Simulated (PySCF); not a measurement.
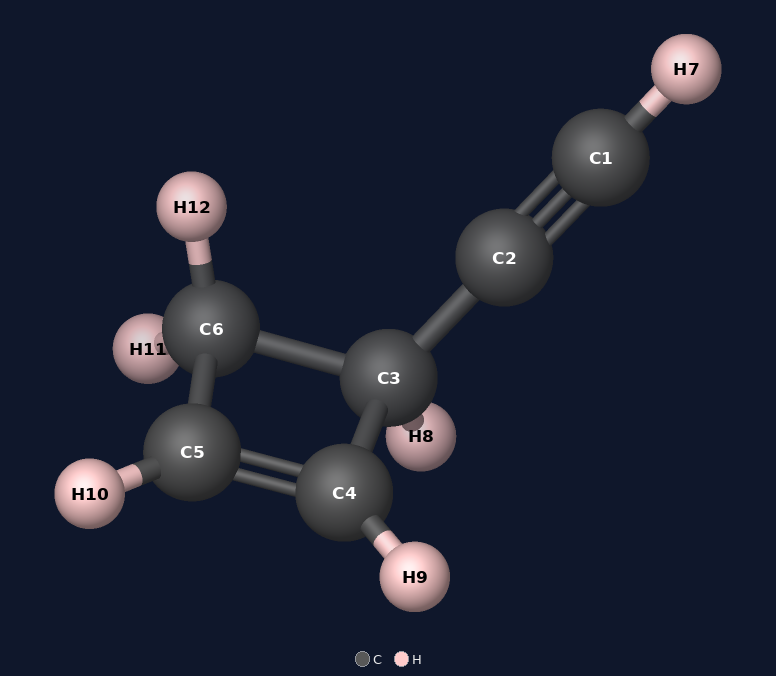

Computed geometry: PBE0-D3(BJ)/def2-SVP optimisation. No frequency run is at hand to confirm it as a minimum. Method: delta-SCF UKS SCAN, pcX-2 on the ionised atom, pcseg-1 elsewhere, spin-free X2C (PySCF 2.14.0).

Give the core-electron binding energies (to vacuum) of C1 1s, C2 1s, C3 1s, C4 1s, C5 1s, C6 1s.

| atom | level | binding energy (eV) |
| --- | --- | --- |
| C1 | 1s | 290.0 |
| C2 | 1s | 290.6 |
| C3 | 1s | 291.5 |
| C4 | 1s | 290.4 |
| C5 | 1s | 290.5 |
| C6 | 1s | 290.8 |

Time and hardware: the PySCF run behind this (12 atoms in its input) took 39 s on one thread (processor not recorded).
